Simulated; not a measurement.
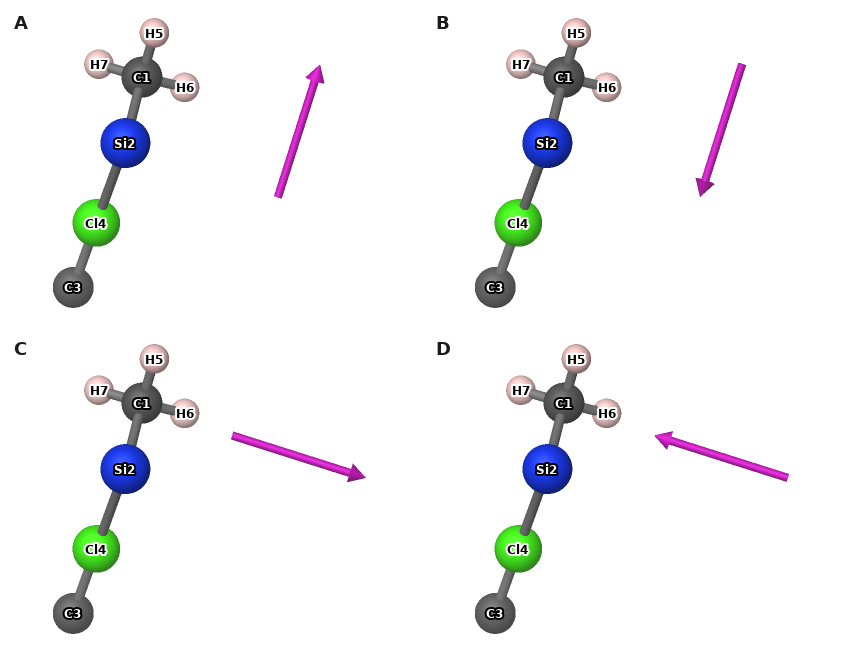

The same molecule four times, each with an arrow. The geometry was computed by an optimisation with PBE-D4/def2-SVP. No frequency run is at hand to confirm it as a minimum. Method: RKS PBE-D4/def2-SVP.

> Which arrow points along the dipole moment, from the negative to the positive end?

A. The dipole moment is 2.74 D; it points from the side of C3 to the side of H5 (the outermost atoms at the two ends).

A run of the calculation behind this (7 atoms in its input) took 40 s of wall time on 2 threads of Intel Xeon Platinum 8259CL. The host was shared, and the program was a development build.
